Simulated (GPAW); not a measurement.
# 1T-TaSSe monolayer: work function by functional and basis

How far do functional and basis move the work function of 1T-TaSSe monolayer?

Calculated with GPAW 26.7.0; GPAW, PAW setups; layer in a repeated cell with vacuum, relaxation of atoms and in-plane cell, in the first sound run; inputs show where later runs differ.

## 1. Starting point

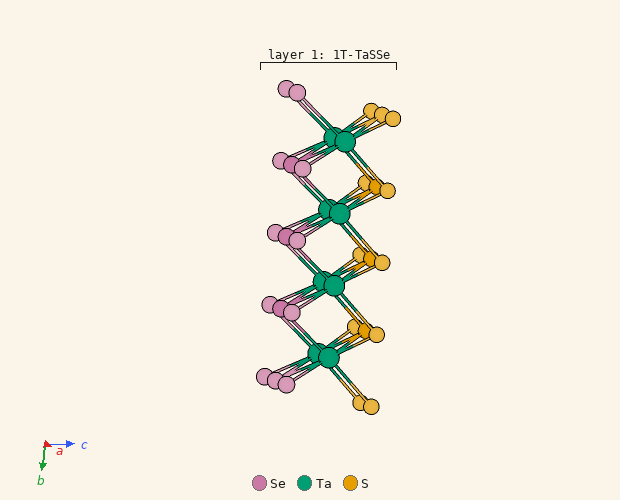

The cell as given, from the side, with the c axis across the page (selenium pink, tantalum teal, sulfur orange). 1×3×1 cells are drawn. Some periodic images of atoms are drawn too.

The cell holds 3 atoms: 1 Se, 1 Ta and 1 S. Cell: a = 3.405 Å, b = 3.405 Å, c = 19.625 Å, α = 90.0°, β = 90.0°, γ = 120.0°. Vacuum lies along c.

## 2. Relaxation

Forces are removed first; all later runs use this geometry.

run.py reads:

```python
import json
import numpy as np
from ase import Atoms
from ase.filters import FrechetCellFilter
from ase.optimize import BFGS
from gpaw import GPAW, PW

slab = Atoms(
    ['Se', 'Ta', 'S'],
    positions=[
        [1.70250, 0.98294, 8.00000],
        [0.00000, 0.00000, 9.92297],
        [-0.00000, 1.96588, 11.62454]],
    cell=[[3.405, 0.0, 0.0], [-1.7025, 2.94882, 0.0], [0.0, 0.0, 19.6245]],
    pbc=[True, True, True])

slab.calc = GPAW(mode=PW(600), xc='PBE', kpts={'size': (9, 9, 1), 'gamma': True},
                 occupations={'name': 'fermi-dirac', 'width': 0.05}, nbands='160%',
                 convergence={'density': 1e-05}, maxiter=200,
                 symmetry={'tolerance': 1e-3}, txt='slab.txt')
result = {}
# The in-plane cell is free; stress needs a cell that repeats along all three vectors
path = []
opt = BFGS(FrechetCellFilter(slab, mask=[1, 1, 0, 0, 0, 1]), maxstep=0.2)
opt.attach(lambda: path.append((slab.get_potential_energy(), slab.positions.tolist(), slab.get_forces().tolist())))
result['relaxed'] = bool(opt.run(fmax=0.02, steps=45))
result['path'] = path
result['cell'] = slab.cell.tolist()
print('in-plane lattice', slab.cell.cellpar().round(4)[[0, 1, 5]])
energy = slab.get_potential_energy()
fermi = slab.calc.get_fermi_level()
v = slab.calc.get_electrostatic_potential().mean((0, 1)) - fermi
n = slab.calc.get_pseudo_density().mean((0, 1))
L = slab.cell[2, 2]
z = np.arange(len(v)) * L / len(v)
low, high = slab.positions[:, 2].min(), slab.positions[:, 2].max()
below, above = np.interp([low - 5.8, high + 5.8], z, v)
slopes = [np.interp(x, z, np.gradient(v, z)) for x in (low - 5.8, high + 5.8)]
eps = np.array([[slab.calc.get_eigenvalues(k, s) for k in range(len(slab.calc.get_ibz_k_points()))]
                for s in range(slab.calc.get_number_of_spins())]) - fermi
top, bottom = eps[eps < 0].max(), eps[eps > 0].min()
dipole = slab.get_dipole_moment()[2]
print(f'energy {energy:.4f} eV, Fermi level {fermi:.4f} eV, dipole {dipole:.5f} e A')
print(f'potential 5.8 A off the faces, from the Fermi level: lower {below:.4f} eV, upper {above:.4f} eV')
print(f'slope of the potential there: lower {slopes[0]:.5f}, upper {slopes[1]:.5f} eV/A')
print(f'nearest levels on the mesh: {top:.4f} and {bottom:.4f} eV')
print('magnetic moment', round(slab.get_magnetic_moment(), 3))
result.update(energy=energy, fermi=fermi, dipole=dipole, below=below, above=above, slopes=slopes, edges=[top, bottom],
              z=z.tolist(), v=v.tolist(), n=n.tolist(), positions=slab.positions.tolist(),
              forces=slab.get_forces(apply_constraint=False).tolist(), moments=slab.get_magnetic_moments().tolist())
json.dump(result, open('result.json', 'w'))
```

Launch:

```sh
$ OMP_NUM_THREADS=1 OPENBLAS_NUM_THREADS=1 python run.py
```

The program printed:

```text
Step          Energy          fmax
BFGS:    0      -19.671665        2.362470
BFGS:    1      -19.835165        1.970210
BFGS:    2      -20.107616        0.968384
BFGS:    3      -20.142025        0.441074
BFGS:    4      -20.151526        0.418500
BFGS:    5      -20.194018        0.232880
BFGS:    6      -20.195819        0.103719
BFGS:    7      -20.196045        0.045438
BFGS:    8      -20.196119        0.001748
in-plane lattice [  3.4413   3.4413 120.    ]
energy -20.1886 eV, Fermi level -0.9862 eV, dipole -0.02910 e A
potential 5.8 A off the faces, from the Fermi level: lower 4.8551 eV, upper 4.9819 eV
slope of the potential there: lower -0.02621, upper -0.02621 eV/A
nearest levels on the mesh: -0.1580 and 0.0232 eV
magnetic moment 0.0
```

Elapsed: 4.2 min, on 1 thread of Arm Neoverse V1, shared host; peak memory 0.33 GiB.

This step gave:

```yaml
dipole_along_the_normal: -0.02910 e·Å
levels_nearest_the_fermi_level_on_the_mesh: -0.1580, 0.02317 eV from the Fermi level
```

Table of electrostatic potential energy of an electron (without an applied field's), less the Fermi level, planar mean by z:

| z (Å) | electrostatic potential energy of an electron (without an applied field's), less the Fermi level, planar mean (eV) |
| --- | --- |
| 0 | 4.92 |
| 1 | 4.89 |
| 2 | 4.87 |
| 3 | 4.84 |
| 4 | 4.81 |
| 5 | 4.78 |
| 6 | 4.70 |
| 7 | 3.49 |
| 8 | -14.4 |
| 9 | -5.31 |
| 10 | -19.7 |
| 11 | -9.05 |
| 12 | -1.34 |
| 13 | 4.82 |
| 14 | 5.05 |
| 15 | 5.04 |
| 16 | 5.01 |
| 17 | 4.99 |
| 18 | 4.96 |
| 19 | 4.93 |

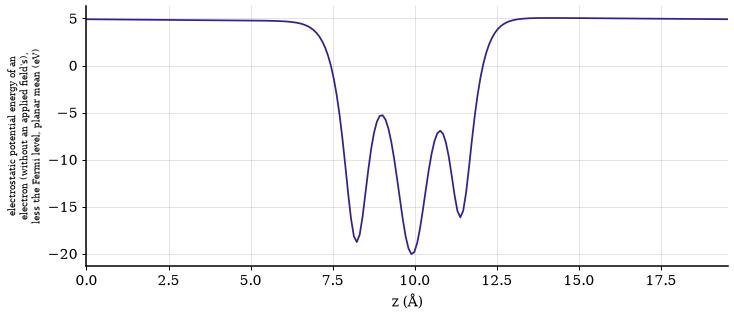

Electrostatic potential energy of an electron (without an applied field's), less the Fermi level, planar mean, plotted against z.

The pseudo valence density, planar mean by z:

```csv
z (Å),"pseudo valence density, planar mean (e/Å³)"
4,7.6e-6
5,1.5e-4
6,0.00307
7,0.0636
8,0.294
9,0.399
10,1.11
11,0.463
12,0.271
13,0.0159
14,6.3e-4
15,2.9e-5
```

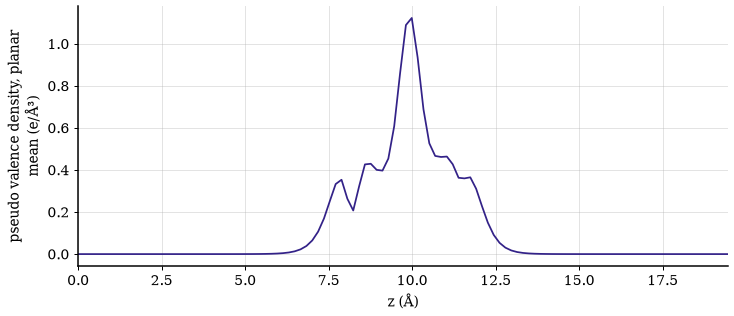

Pseudo valence density, planar mean against z.

The relaxation lowered the energy of the cell by 0.527 eV (energies extrapolated to zero smearing; the optimiser's log prints free energies). The largest force left on a free atom is 0.0017 eV/Å.

## 3. The slab's potential

The work function is the vacuum plateau of the electrostatic potential less the Fermi level; a dipole layer lets the two faces have plateaus of their own.

This step: GPAW, PAW setups; slab in vacuum (GPAW 26.7.0).

The cell differs from the one that the last finished run ended in (c 19.625 → 19.186 Å).

Edit run.py of step 2 so:

```diff
@@ -3,4 +3,2 @@
 from ase import Atoms
-from ase.filters import FrechetCellFilter
-from ase.optimize import BFGS
 from gpaw import GPAW, PW
@@ -10,21 +8,14 @@
     positions=[
-        [1.70250, 0.98294, 8.00000],
-        [0.00000, 0.00000, 9.92297],
-        [-0.00000, 1.96588, 11.62454]],
-    cell=[[3.405, 0.0, 0.0], [-1.7025, 2.94882, 0.0], [0.0, 0.0, 19.6245]],
-    pbc=[True, True, True])
+        [1.72066, 0.99342, 8.00000],
+        [0.00000, -0.00000, 9.69884],
+        [0.00000, 1.98684, 11.18643]],
+    cell=[[3.44131, 0.0, 0.0], [-1.72066, 2.98027, 0.0], [0.0, 0.0, 19.1864]],
+    pbc=[True, True, False])
 
-slab.calc = GPAW(mode=PW(600), xc='PBE', kpts={'size': (9, 9, 1), 'gamma': True},
+slab.calc = GPAW(mode=PW(400), xc='PBE', kpts={'size': (9, 9, 1), 'gamma': True},
                  occupations={'name': 'fermi-dirac', 'width': 0.05}, nbands='160%',
                  convergence={'density': 1e-05}, maxiter=200,
+                 poissonsolver={'dipolelayer': 'xy'},
                  symmetry={'tolerance': 1e-3}, txt='slab.txt')
 result = {}
-# The in-plane cell is free; stress needs a cell that repeats along all three vectors
-path = []
-opt = BFGS(FrechetCellFilter(slab, mask=[1, 1, 0, 0, 0, 1]), maxstep=0.2)
-opt.attach(lambda: path.append((slab.get_potential_energy(), slab.positions.tolist(), slab.get_forces().tolist())))
-result['relaxed'] = bool(opt.run(fmax=0.02, steps=45))
-result['path'] = path
-result['cell'] = slab.cell.tolist()
-print('in-plane lattice', slab.cell.cellpar().round(4)[[0, 1, 5]])
 energy = slab.get_potential_energy()
```

The program printed:

```text
energy -20.1592 eV, Fermi level -0.8987 eV, dipole -0.02136 e A
potential 5.8 A off the faces, from the Fermi level: lower 4.7327 eV, upper 5.1107 eV
slope of the potential there: lower 0.00000, upper 0.00002 eV/A
nearest levels on the mesh: -0.1580 and 0.0231 eV
magnetic moment 0.0
```

Wall time 19 s (1 thread); peak memory 0.18 GiB.

Numbers from this step:

```
dipole along the normal                    : -0.02136 e·Å
levels nearest the Fermi level on the mesh : -0.1580, 0.02312 eV from the Fermi level
upper work function                        : 5.111 eV
lower work function                        : 4.733 eV
```

Table of electrostatic potential energy of an electron (without an applied field's), less the Fermi level, planar mean by z:

```csv
z (Å),"electrostatic potential energy of an electron (without an applied field's), less the Fermi level, planar mean (eV)"
0,4.92
1,4.73
2,4.73
3,4.73
4,4.73
5,4.73
6,4.61
7,2.28
8,-18.7
9,-7.10
10,-16.0
11,-13.9
12,1.78
13,4.98
14,5.10
15,5.11
16,5.11
17,5.11
18,5.11
19,5.02
```

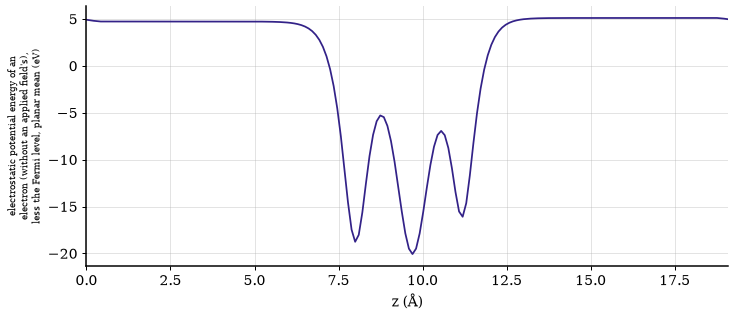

Electrostatic potential energy of an electron (without an applied field's), less the Fermi level, planar mean, plotted against z.

The pseudo valence density, planar mean by z:

| z (Å) | pseudo valence density, planar mean (e/Å³) |
| --- | --- |
| 4 | 1.4e-5 |
| 6 | 0.00609 |
| 8 | 0.242 |
| 10 | 0.847 |
| 12 | 0.171 |
| 14 | 3.2e-4 |
| 16 | 0 |

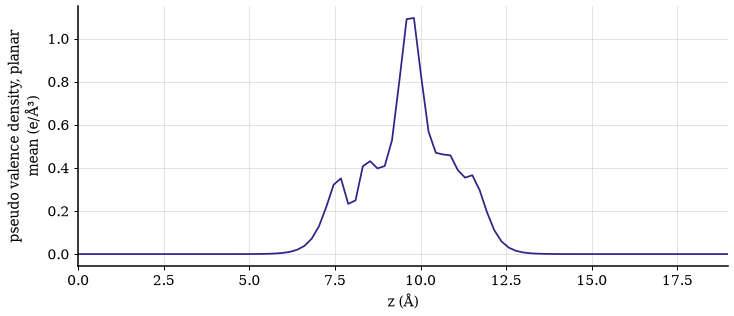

Pseudo valence density, planar mean, plotted against z.

The potential is flat to 2.4e-5 eV/Å where it is read, so the vacuum is wide enough.

## 4. Self-consistent run: xc = "revPBE"

The same geometry under revPBE, to see how far the functional moves the levels against the vacuum.

Edit run.py of step 3 so:

```diff
@@ -14,3 +14,3 @@
 
-slab.calc = GPAW(mode=PW(400), xc='PBE', kpts={'size': (9, 9, 1), 'gamma': True},
+slab.calc = GPAW(mode=PW(400), xc='revPBE', kpts={'size': (9, 9, 1), 'gamma': True},
                  occupations={'name': 'fermi-dirac', 'width': 0.05}, nbands='160%',
```

The program printed:

```text
energy -19.2279 eV, Fermi level -0.8060 eV, dipole -0.02199 e A
potential 5.8 A off the faces, from the Fermi level: lower 4.6269 eV, upper 5.0160 eV
slope of the potential there: lower 0.00000, upper 0.00002 eV/A
nearest levels on the mesh: -0.1609 and 0.0236 eV
magnetic moment 0.0
```

Wall time 19 s (1 thread); peak memory 0.18 GiB.

This step gave:

```
dipole along the normal                    : -0.02199 e·Å
levels nearest the Fermi level on the mesh : -0.1609, 0.02361 eV from the Fermi level
upper work function                        : 5.016 eV
lower work function                        : 4.627 eV
```

The electrostatic potential energy of an electron (without an applied field's), less the Fermi level, planar mean by z:

```
z (Å)  electrostatic potential energy of an electron (without an applied field's), less the Fermi level, planar mean (eV)
    0                                                                                                                4.82
    1                                                                                                                4.63
    2                                                                                                                4.63
    3                                                                                                                4.63
    4                                                                                                                4.63
    5                                                                                                                4.62
    6                                                                                                                4.51
    7                                                                                                                2.19
    8                                                                                                               -18.8
    9                                                                                                               -7.18
   10                                                                                                               -16.1
   11                                                                                                               -13.9
   12                                                                                                                1.71
   13                                                                                                                4.88
   14                                                                                                                5.01
   15                                                                                                                5.02
   16                                                                                                                5.02
   17                                                                                                                5.02
   18                                                                                                                5.02
   19                                                                                                                4.92
```

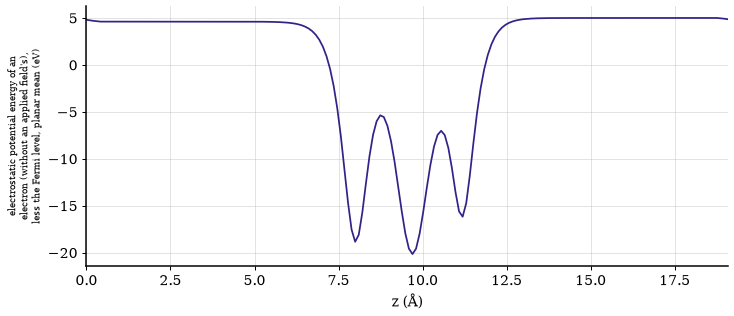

Electrostatic potential energy of an electron (without an applied field's), less the Fermi level, planar mean, plotted against z.

The pseudo valence density, planar mean by z:

```
z (Å)  pseudo valence density, planar mean (e/Å³)
    4                                      1.5e-5
    5                                      3.1e-4
    6                                     0.00597
    7                                       0.120
    8                                       0.242
    9                                       0.435
   10                                       0.847
   11                                       0.418
   12                                       0.171
   13                                     0.00746
   14                                      3.2e-4
   15                                      1.5e-5
```

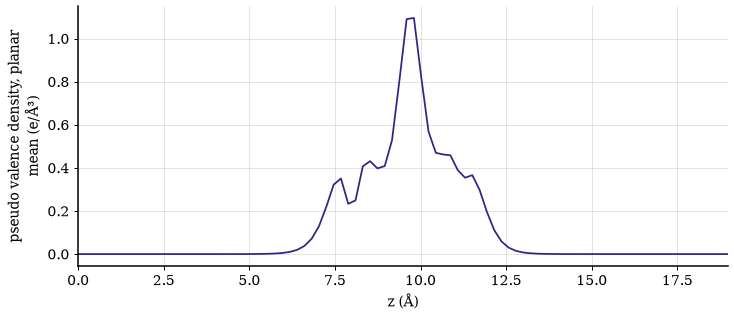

Pseudo valence density, planar mean against z.

Force by atom:

```csv
atom,x (eV/Å),y (eV/Å),z (eV/Å),size
Se1,0.000,0.000,-0.148,0.148
Ta2,0.000,0.000,-0.015,0.015
S3,0.000,0.000,0.164,0.164
```

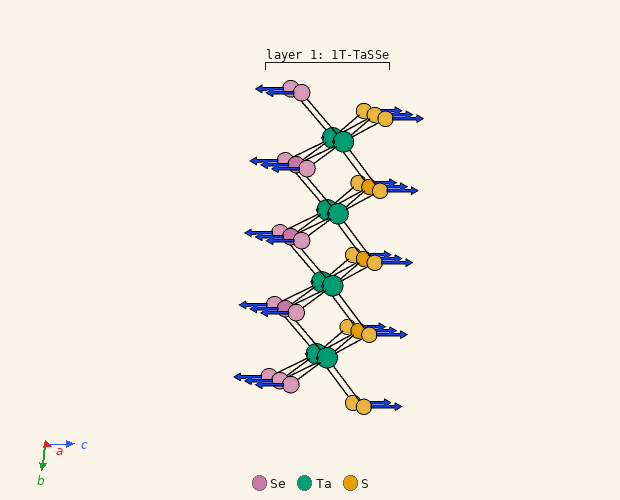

Force as arrows, the longest 0.164 eV/Å. 1×3×1 cells are drawn. Some periodic images of atoms are drawn too.

The upper face's work function is 5.016 eV, against 5.111 eV in the first plane-wave PBE run at this geometry.

## 5. Self-consistent run: xc = "LDA"

The same geometry under LDA, to see how far the functional moves the levels against the vacuum.

Edit run.py of step 4 so:

```diff
@@ -14,3 +14,3 @@
 
-slab.calc = GPAW(mode=PW(400), xc='revPBE', kpts={'size': (9, 9, 1), 'gamma': True},
+slab.calc = GPAW(mode=PW(400), xc='LDA', kpts={'size': (9, 9, 1), 'gamma': True},
                  occupations={'name': 'fermi-dirac', 'width': 0.05}, nbands='160%',
```

The program printed:

```text
energy -22.3748 eV, Fermi level -1.1853 eV, dipole -0.01896 e A
potential 5.8 A off the faces, from the Fermi level: lower 5.0268 eV, upper 5.3624 eV
slope of the potential there: lower 0.00000, upper 0.00002 eV/A
nearest levels on the mesh: -0.1464 and 0.0216 eV
magnetic moment 0.0
```

It took 17 s on 1 thread; peak memory 0.18 GiB.

This step gave:

```
dipole along the normal                    : -0.01896 e·Å
levels nearest the Fermi level on the mesh : -0.1464, 0.02156 eV from the Fermi level
upper work function                        : 5.362 eV
lower work function                        : 5.027 eV
```

Table of electrostatic potential energy of an electron (without an applied field's), less the Fermi level, planar mean by z:

```
z (Å)  electrostatic potential energy of an electron (without an applied field's), less the Fermi level, planar mean (eV)
    0                                                                                                                5.19
    2                                                                                                                5.03
    4                                                                                                                5.03
    6                                                                                                                4.91
    8                                                                                                               -18.4
   10                                                                                                               -15.6
   12                                                                                                                2.00
   14                                                                                                                5.36
   16                                                                                                                5.36
   18                                                                                                                5.36
```

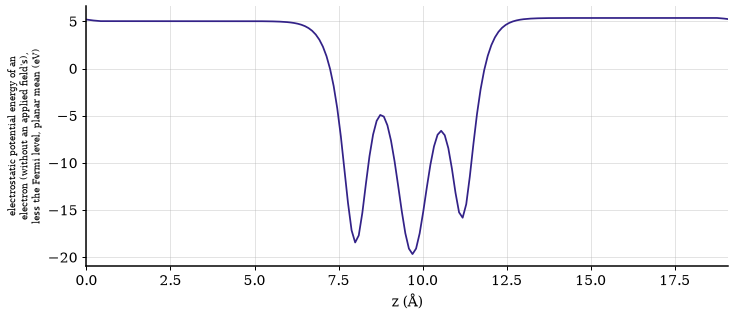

Electrostatic potential energy of an electron (without an applied field's), less the Fermi level, planar mean, plotted against z.

The upper face's work function is 5.362 eV, against 5.111 eV in the first plane-wave PBE run at this geometry.

## 6. OptPBE vdW: xc = "optPBE-vdW"

The same geometry under optPBE-vdW, to see how far the functional moves the levels against the vacuum (the van der Waals functionals take revPBE setups).

Edit run.py of step 5 so:

```diff
@@ -14,3 +14,3 @@
 
-slab.calc = GPAW(mode=PW(400), xc='LDA', kpts={'size': (9, 9, 1), 'gamma': True},
+slab.calc = GPAW(mode=PW(400), xc='optPBE-vdW', kpts={'size': (9, 9, 1), 'gamma': True},
                  occupations={'name': 'fermi-dirac', 'width': 0.05}, nbands='160%',
```

The program printed:

```text
energy -54.2822 eV, Fermi level -1.0554 eV, dipole -0.02132 e A
potential 5.8 A off the faces, from the Fermi level: lower 4.9479 eV, upper 5.3250 eV
slope of the potential there: lower -0.00000, upper 0.00002 eV/A
nearest levels on the mesh: -0.1530 and 0.0231 eV
magnetic moment 0.0
```

The job ended after 28 s (1 thread; peak memory 0.3 GiB).

Numbers from this step:

```
dipole along the normal                    : -0.02132 e·Å
levels nearest the Fermi level on the mesh : -0.1530, 0.02305 eV from the Fermi level
upper work function                        : 5.325 eV
lower work function                        : 4.948 eV
```

The electrostatic potential energy of an electron (without an applied field's), less the Fermi level, planar mean by z:

| z (Å) | electrostatic potential energy of an electron (without an applied field's), less the Fermi level, planar mean (eV) |
| --- | --- |
| 0 | 5.14 |
| 1 | 4.95 |
| 2 | 4.95 |
| 3 | 4.95 |
| 4 | 4.95 |
| 5 | 4.94 |
| 6 | 4.81 |
| 7 | 2.38 |
| 8 | -18.7 |
| 9 | -7.13 |
| 10 | -16.0 |
| 11 | -13.8 |
| 12 | 1.88 |
| 13 | 5.17 |
| 14 | 5.32 |
| 15 | 5.32 |
| 16 | 5.32 |
| 17 | 5.33 |
| 18 | 5.33 |
| 19 | 5.24 |

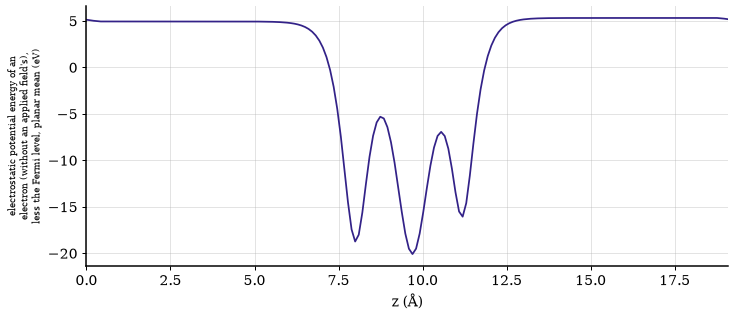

Electrostatic potential energy of an electron (without an applied field's), less the Fermi level, planar mean against z.

The upper face's work function is 5.325 eV, against 5.111 eV in the first plane-wave PBE run at this geometry.

## 7. Self-consistent run: xc = "RPBE"

The same geometry under RPBE, to see how far the functional moves the levels against the vacuum.

Edit run.py of step 6 so:

```diff
@@ -14,3 +14,3 @@
 
-slab.calc = GPAW(mode=PW(400), xc='optPBE-vdW', kpts={'size': (9, 9, 1), 'gamma': True},
+slab.calc = GPAW(mode=PW(400), xc='RPBE', kpts={'size': (9, 9, 1), 'gamma': True},
                  occupations={'name': 'fermi-dirac', 'width': 0.05}, nbands='160%',
```

The program printed:

```text
energy -19.0726 eV, Fermi level -0.7976 eV, dipole -0.02220 e A
potential 5.8 A off the faces, from the Fermi level: lower 4.6253 eV, upper 5.0180 eV
slope of the potential there: lower 0.00000, upper 0.00002 eV/A
nearest levels on the mesh: -0.1614 and 0.0237 eV
magnetic moment 0.0
```

It took 19 s on 1 thread; peak memory 0.18 GiB.

This step gave:

| Quantity | Value |
| --- | --- |
| dipole along the normal | -0.02220 e·Å |
| levels nearest the Fermi level on the mesh | -0.1614, 0.02370 eV from the Fermi level |
| upper work function | 5.018 eV |
| lower work function | 4.625 eV |

The upper face's work function is 5.018 eV, against 5.111 eV in the first plane-wave PBE run at this geometry.

(Part 1 of 2 ends here.)

[Logs are printed without paths, hosts, clocks, repeated set-up lines and the standing remarks that a program may print on its own settings, such as how far it seeks lower states.]

[Hosts, paths, dates, database ids (printed as entryN), source tags and the programs' standing remarks are cut or masked in the printed files.]
